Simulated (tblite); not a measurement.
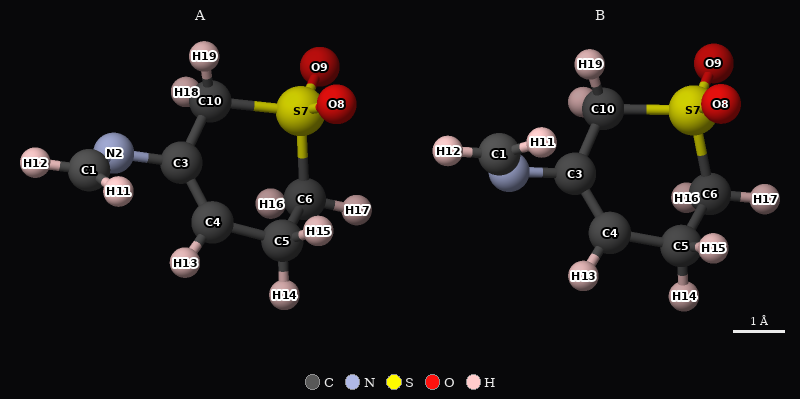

Two geometries of C6H9NO2S, drawn at one scale. One is the start of a relaxation, the other its converged end. The picture is a ball-and-stick view, seen at a tilt.

Level of theory: tblite 0.8.0, GFN2-xTB geometry optimisation, gas phase. 

**Which one is relaxed?**

Structure A is the relaxed one. After 110 geometry steps the energy has fallen by 31.6 kJ/mol. The atom that moves furthest after the best rigid fit is H11 (1.07 Å). By element the largest moves are H 1.07 Å, O 0.40 Å, C 0.38 Å, N 0.38 Å, S 0.22 Å. Among the contacts that change: C1–N2 1.291 → 1.254 Å, C6–S7 1.777 → 1.813 Å, N2–C3 1.360 → 1.390 Å, C3–C4 1.356 → 1.335 Å. Bond angles that change, for instance: C1–N2–C3 115.9° → 123.8°, C5–C6–S7 110.3° → 105.7°, N2–C3–C10 116.1° → 111.8°. Groups turn about N2–C3 by about 45°. The run took 1.1 s on 1 thread of Intel(R) Xeon(R) Platinum 8375C CPU @ 2.90GHz, on a shared host.
